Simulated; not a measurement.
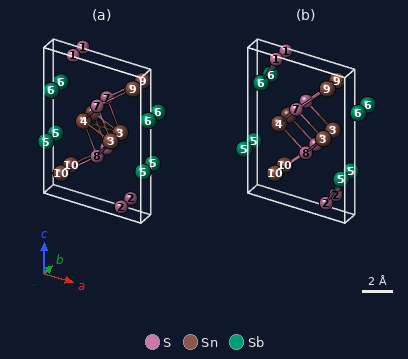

The structure of solid Sn2SbS2 (a generated structure, set up in P2_1/m) before (left) and after (right) a relaxation, at one scale.

A ball-and-stick model of the cell of the calculation, repeated 1 × 2 × 1 with one cell outlined, seen slightly off an axis.

The start is a swapped structure.

All numbers below come from an electronic-structure code, DFT, PAW plane waves, PBE. Set-up: plane-wave cutoff 420 eV; k-point mesh 3 × 6 × 2; occupations fermi dirac; smearing width 0.0759 eV; no spin polarisation; atoms relaxed in a fixed cell; force threshold 0.03 eV/Å; at most 80 steps.

Q: What changed between the two?

A: The energy falls by 281 meV per atom in 9 accepted moves (10 points after the start). Largest force component: 3.7 eV/Å at the start, 0.019 eV/Å at the end. 1 step only repeated the SCF at the same geometry. The largest moves, 0.66 Å, are those of Sb5, Sb6, Sn9 and Sn10. Sn10 goes roughly along [3 0 1]. Largest moves by element: Sn 0.66 Å, Sb 0.66 Å, S 0.42 Å. The lattice vectors keep their values. Near-neighbour distances that change, for instance: Sn3–Sn4 2.940 → 3.825 Å, Sn9–Sn10 2.892 → 3.733 Å, S1–Sb6 3.702 → 2.919 Å, S1–Sn9 2.576 → 3.145 Å. New bonds form: S1–Sb6 (3.70 → 2.92 Å), S2–Sb5 (3.70 → 2.92 Å). Bond angles that change, for instance: S1–Sn10–S8 82.7° → 106.2°, S7–Sn3–S8 109.0° → 87.5°, Sn3–S8–Sn4 71.0° → 92.5°. The space group stays P2_1/m (No. 11). The run took about 3 core-minutes on a shared host.
